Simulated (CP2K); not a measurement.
# Si2H4F2 (SMILES F[SiH](F)[SiH3]): GFN2-xTB

What is the vertical ionisation energy of Si2H4F2 at GFN2-xTB? 

Program for the calculation: CP2K 2026.2.

6 further runs of the same task are left out: 3 that didn't finish, 3 set aside as unsound or not needed. Runs told in other sessions of the task aren't counted.

### Step 1. Starting point

The species is Si2H4F2 (8 atoms), meant as a singlet with charge 0. SMILES: `F[SiH](F)[SiH3]`. Geometry: relaxed at PBE0-D4/def2-TZVP.

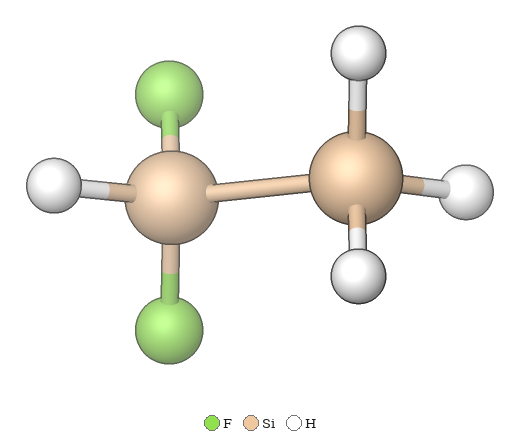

The structure, seen from a chosen angle (fluorine green, silicon light orange, hydrogen white).

### Step 2. The energy at GFN2-xTB

Input file job.inp:

```
&GLOBAL
 PROJECT_NAME job
 RUN_TYPE ENERGY
 PRINT_LEVEL MEDIUM
&END GLOBAL
&FORCE_EVAL
 METHOD Quickstep
 &DFT
  CHARGE 0
  MULTIPLICITY 1
  &QS
   METHOD XTB
   EPS_DEFAULT 1.0E-10
   &XTB
    GFN_TYPE TBLITE
    &TBLITE
     METHOD GFN2
    &END TBLITE
    CHECK_ATOMIC_CHARGES F
   &END XTB
  &END QS
  &POISSON
   PERIODIC NONE
   POISSON_SOLVER ANALYTIC
  &END POISSON
  &SCF
   SCF_GUESS ATOMIC
   EPS_SCF 1.0E-07
   MAX_SCF 150
   ADDED_MOS 8
   &DIAGONALIZATION
    ALGORITHM STANDARD
   &END DIAGONALIZATION
   &MIXING
    METHOD DIRECT_P_MIXING
    ALPHA 0.4
   &END MIXING
  &END SCF
  &PRINT
   &MOMENTS
    PERIODIC F
    REFERENCE COM
    MAX_MOMENT 1
   &END MOMENTS
   &MO ON
    ENERGIES T
    OCCUPATION_NUMBERS T
    NDIGITS 6
    &EACH
     QS_SCF 0
    &END EACH
    ADD_LAST NUMERIC
   &END MO
   &HIRSHFELD OFF
   &END HIRSHFELD
  &END PRINT
 &END DFT
 &SUBSYS
  ! box in angstrom
  &CELL
   ABC [angstrom] 20.1 18.7 19.4
   PERIODIC NONE
  &END CELL
  &COORD
   UNIT bohr
   F      1.8366248    -1.9774094     3.2682813
   Si     2.0065112    -0.6056572     0.5933740
   F      3.0588997    -2.6314436    -1.3700514
   Si    -2.0318335     0.7044899    -0.6555460
   H      3.9325201     1.4150269     0.8159837
   H     -3.0144911     2.5554766     1.2149049
   H     -1.8579787     1.9375362    -3.1734171
   H     -3.7562086    -1.5057338    -0.7987872
  &END COORD
  &TOPOLOGY
   &CENTER_COORDINATES
   &END CENTER_COORDINATES
  &END TOPOLOGY
 &END SUBSYS
&END FORCE_EVAL
```

Run with:

```
$ OMP_NUM_THREADS=1 cp2k.psmp -i job.inp > job.out 2>&1
```

Log:

```text
CP2K| version string:                                       CP2K version 2026.2
[...]
 GLOBAL| Method name                                                        CP2K
[...]
 GLOBAL| Run type                                                         ENERGY
[...]
                             - Atoms:                                          8
[...]
                             - Spherical basis functions:                     30
[...]
 Number of electrons:                                                         26
[...]
  *** SCF run converged in    16 steps ***
[...]
  Fermi energy:                                                -0.24987045174989
[...]
 TB_DIPOLE| Moment [Debye]         -1.19064859       1.82060391      -0.57024593
 TB_DIPOLE| Derivative [a.u.]       0.00000000       0.00000000       0.00000000
[...]
 ENERGY| Total FORCE_EVAL ( QS ) energy [hartree]            -15.081323043810659
[...]
```

Wall time 0.22 s (1 thread of Arm Neoverse V2, shared host).

### Step 3. The doublet cation at the same level

Input file qs.inp:

```
&GLOBAL
    PROJECT_NAME qs
    RUN_TYPE ENERGY
    PRINT_LEVEL MEDIUM
&END GLOBAL

&FORCE_EVAL
    METHOD QUICKSTEP
    &DFT
        CHARGE 1
        MULTIPLICITY 2
        UKS T
        # Quickstep
        &QS
            METHOD XTB
            EPS_DEFAULT 1.0E-10
            &XTB
                GFN_TYPE TBLITE
                &TBLITE
                    METHOD GFN2
                &END TBLITE
                CHECK_ATOMIC_CHARGES F
            &END XTB
        &END QS
        &POISSON
            PERIODIC NONE
            POISSON_SOLVER ANALYTIC
        &END POISSON
        # self-consistent field
        &SCF
            SCF_GUESS ATOMIC
            EPS_SCF 1.0E-07
            MAX_SCF 150
            ADDED_MOS 8
            &DIAGONALIZATION
                ALGORITHM STANDARD
            &END DIAGONALIZATION
            &MIXING
                METHOD DIRECT_P_MIXING
                ALPHA 0.4
            &END MIXING
            &SMEAR ON
                METHOD FERMI_DIRAC
                ELECTRONIC_TEMPERATURE [K] 300
                FIXED_MAGNETIC_MOMENT 1.0
            &END SMEAR
        &END SCF
        &PRINT
            &MOMENTS
                PERIODIC F
                REFERENCE COM
                MAX_MOMENT 1
            &END MOMENTS
            &MO ON
                ENERGIES T
                OCCUPATION_NUMBERS T
                NDIGITS 6
                &EACH
                    QS_SCF 0
                &END EACH
                ADD_LAST NUMERIC
            &END MO
            &HIRSHFELD OFF
            &END HIRSHFELD
        &END PRINT
    &END DFT
    &SUBSYS
        &CELL
            ABC 20.1 18.7 19.4
            PERIODIC NONE
        &END CELL
        &COORD
            UNIT bohr
            F      1.8366248    -1.9774094     3.2682813
            Si     2.0065112    -0.6056572     0.5933740
            F      3.0588997    -2.6314436    -1.3700514
            Si    -2.0318335     0.7044899    -0.6555460
            H      3.9325201     1.4150269     0.8159837
            H     -3.0144911     2.5554766     1.2149049
            H     -1.8579787     1.9375362    -3.1734171
            H     -3.7562086    -1.5057338    -0.7987872
        &END COORD
        &TOPOLOGY
            &CENTER_COORDINATES
            &END CENTER_COORDINATES
        &END TOPOLOGY
    &END SUBSYS
&END FORCE_EVAL
```

Run with:

```
$ OMP_NUM_THREADS=1 cp2k.psmp qs.inp > qs.out
```

Log:

```text
CP2K| version string:                                       CP2K version 2026.2
[...]
 GLOBAL| Method name                                                        CP2K
[...]
 GLOBAL| Run type                                                         ENERGY
[...]
                             - Atoms:                                          8
[...]
                             - Spherical basis functions:                     30
[...]
 Number of electrons:                                                         13
[...]
  *** SCF run converged in    19 steps ***
[...]
  Fermi energy:                                                -0.55511556375963
[...]
 TB_DIPOLE| Moment [Debye]         -3.16138440       4.37278020      -1.44938825
 TB_DIPOLE| Derivative [a.u.]       0.00000000       0.00000000       0.00000000
[...]
 ENERGY| Total FORCE_EVAL ( QS ) energy [hartree]            -14.588221580259370
[...]
```

Run time: 0.26 s. Hardware: 1 thread of Arm Neoverse V2, shared host.

### Step 4. Summary of results

Level: GFN2-xTB.

```
                                                  quantity          value
                             singlet Si2H4F2: total energy   -15.08132 Eh
singlet Si2H4F2: dipole moment (from atomic charges alone)         2.25 D
                              singlet Si2H4F2: HOMO energy      -10.46 eV
                              singlet Si2H4F2: LUMO energy       -5.90 eV
                            singlet Si2H4F2: HOMO–LUMO gap        4.56 eV
                        singlet Si2H4F2: dispersion energy  -11.67 kJ/mol
                              doublet cation: total energy   -14.58822 Eh
        doublet cation: HOMO energy (highest over α and β)      -16.67 eV
         doublet cation: LUMO energy (lowest over α and β)      -16.39 eV
                         doublet cation: dispersion energy   -8.74 kJ/mol
        vertical ionisation energy (to the doublet cation)      13.418 eV
```

The vertical ionisation energy comes to 13.42 eV (309 kcal/mol). xTB total energies overstate such differences by several eV unless an empirical shift is taken off; none is applied here. The dipole (singlet Si2H4F2) comes from point charges on the atoms alone, without atomic dipoles, so it is partial.
